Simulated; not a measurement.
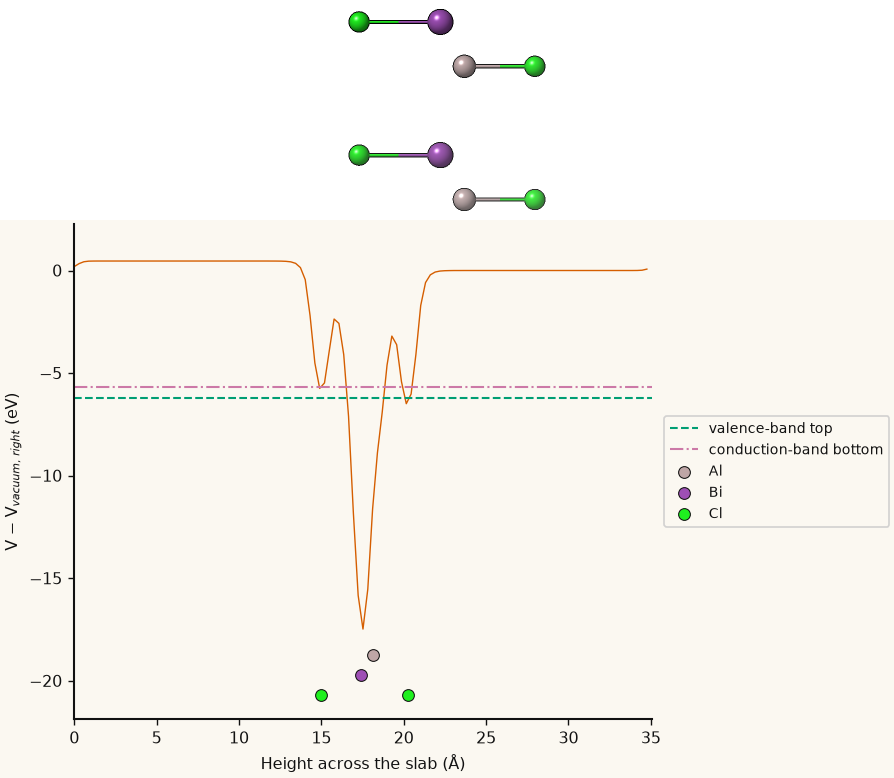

The picture comes from a calculation with the program.

Plane-averaged electrostatic potential energy of an electron across the slab; circles at the bottom mark the heights of the atoms. The structure is drawn too.

This input was run:

```
crystal:
  lattice:
    - [4.6471136011, 0.0, 0.0]
    - [-2.3235568005, 4.0245184328, 0.0]
    - [0.0, 0.0, 35.0533333376]
  atoms:
    - { symbol: Al, position: [0.3333333333, 0.6666666667, 0.4671938934] }
    - { symbol: Bi, position: [0.6666666667, 0.3333333333, 0.446478583] }
    - { symbol: Cl, position: [0.3333333333, 0.6666666667, 0.5279199647] }
    - { symbol: Cl, position: [0.6666666667, 0.3333333333, 0.3764942837] }
  periodic: [true, true, false]
basis:
  ecutwfc: 420
kpoints:
  mp_grid: { grid: [9, 9, 1] }
  band_path:
    path:
      - [0, 0, 0]
      - [0.5, 0, 0]
      - [0.333333333333, 0.333333333333, 0]
      - [0, 0, 0]
    npoints: 16
hamiltonian:
  xc: pbe
  dispersion: d3bj
scf:
  occupations: { method: gaussian, width: 0.02 }
output:
  forces: true
  stress: true
  eigenvalues: true
  populations: true
  dos: { projected: true, de: 0.02, nscf_kmesh: { grid: [18, 18, 1] } }
  bader: true
```

### What are the ionisation potential and the electron affinity of the slab?

From the vacuum level at the right face the ionisation potential is 6.20 eV and the electron affinity 5.69 eV; at the left face they are 6.66 and 6.15 eV. The slab's gap, their difference before rounding, is 0.51 eV.

### How thick are slab and vacuum?

The outermost atoms are 5.3 Å apart, which leaves 29.7 Å of vacuum in a cell 35.1 Å high.

Spin-orbit coupling is left out, which matters for Bi.

Run time: the PBE+D3(BJ) single point behind this (4 atoms in its input) took 92 s of wall time on one thread (processor not recorded). The program was a development build.
